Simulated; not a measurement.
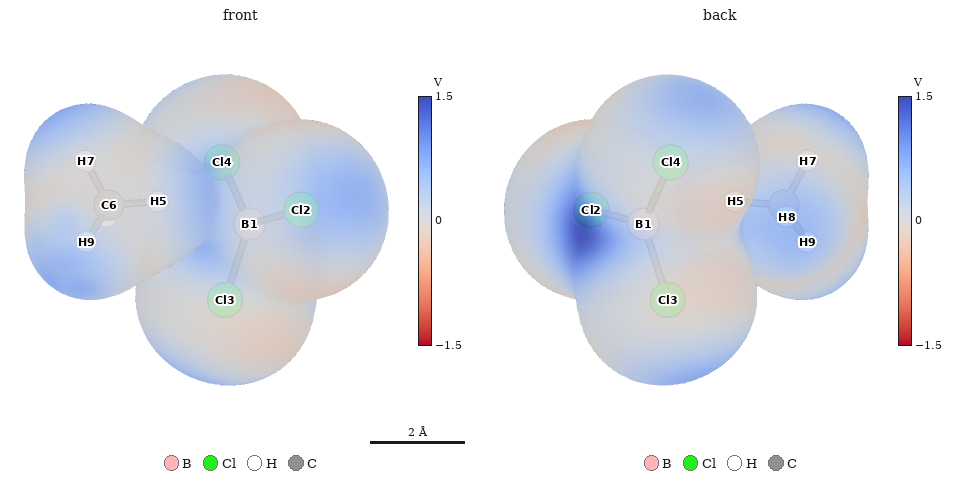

The picture shows: BCl3···CH4. The molecular electrostatic potential painted on the density surface at 0.002 e/bohr³, seen from the front and from behind; the colour scale runs from red (negative) to blue (positive).

The reactant side of a reaction path; geometry: PBE0-D4/def2-TZVP.

These are results of RKS PBE0-D4/def2-TZVPP, not measurements.

```xyz
9

B    -1.3533   -1.4935    0.3605
Cl   -2.7238   -0.5371   -0.1152
Cl   -0.5178   -2.4585   -0.8173
Cl   -0.8243   -1.4892    2.0148
H     0.0034    1.2339   -0.4295
C     1.0835    1.1948   -0.2883
H     1.3784    1.9457    0.4439
H     1.3755    0.2074    0.0688
H     1.5782    1.3963   -1.2379
```

**Where is the surface potential most negative and most positive?**

The most negative region (about −0.2 V) lies over Cl2, Cl3, Cl4 and C6, the most positive (about +1.4 V, or +32 kcal/mol for a unit charge) over B1. Cl2 shows a σ-hole: about +0.7 V, or +16 kcal/mol for a unit charge at the tip opposite its bond, against about 0.0 V on its flanks. Cl3 shows a σ-hole: about +0.7 V, or +16 kcal/mol for a unit charge at the tip opposite its bond, against about 0.0 V on its flanks. Cl4 shows a σ-hole: about +0.6 V, or +14 kcal/mol for a unit charge at the tip opposite its bond, against about 0.0 V on its flanks.

Run time: the PBE0-D4/def2-TZVPP run behind this (9 atoms in its input) took 3.2 s (wall time) on 4 threads of Arm Neoverse V1. Launch command: `dft run in.yaml --threads 4 --pin off --events-out ev --progress --plain --max-ram 9574MiB`. The host was shared with other jobs. The program was a development build.
